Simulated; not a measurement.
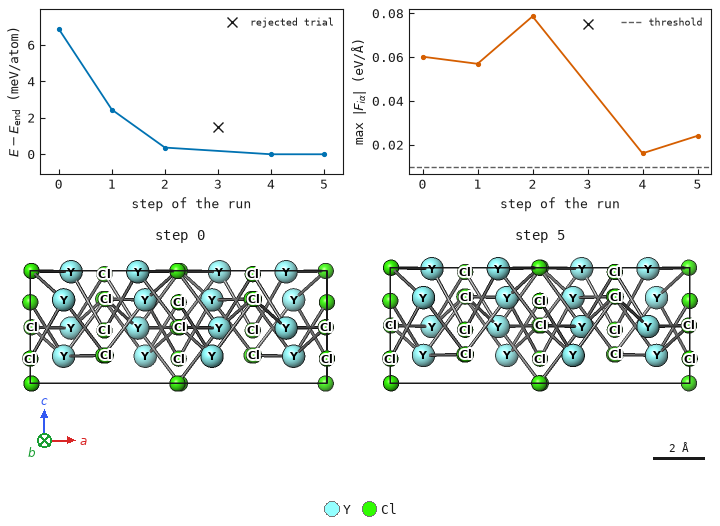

First and last geometry of a relaxation of crystalline Y2Cl3 (built on the Au2O3-43 type type), with the history of the run. A ball-and-stick model of the conventional cell (4 times the calculation's cell), seen along the b axis. Lengths and directions refer to the drawn axes.

Computed with DFT, r2SCAN+rVV10, plane waves, PAW. Settings: plane-wave cutoff 500 eV; k-point mesh 6 × 6 × 6; occupations fermi dirac; smearing width 0.03 eV; no spin polarisation; cell and atoms relaxed; force threshold 0.01 eV/Å; at most 120 steps.

Q: Did the run converge, and what did it change?

A: The run was cut off at its time limit before the relaxation converged, so the last structure is only a point on the way. The largest moves relative to the cell, 0.038 Å, are those of Cl atoms. By element the largest moves are Cl 0.038 Å, Y 0.024 Å. The volume changes by +3.9 %, with a 11.758 → 11.867 Å (+0.9 %), b 17.537 → 17.595 Å (+0.3 %), c 4.464 → 4.581 Å (+2.6 %). Some distances before and after: Cl–Y 2.850 → 2.929 Å, Cl–Y 2.829 → 2.888 Å, Cl–Y 2.778 → 2.822 Å, Cl–Y 2.714 → 2.753 Å. The space group stays Fdd2 (No. 43). The energy falls by 6.9 meV per atom in 4 accepted moves (5 points after the start). Largest force component: 0.06 eV/Å at the start, 0.024 eV/Å at the end. The pressure goes from 2.09 to 0.02 GPa. The line search rejected the trial step at point 3 of the run.

The r2SCAN+rVV10 relaxation behind this (10 atoms in its input) was stopped at its time limit after 7.7 min of wall time on 4 threads of Intel Xeon at 2.5 GHz (Skylake/Cascade Lake), with a peak memory of 1.5 GiB. The command was `dft run input.yaml --threads 4 --pin off --max-ram 4608MiB --backend cpu --events-out ev --progress --plain --runs-dir out`. The host was shared, and the program was a development build.
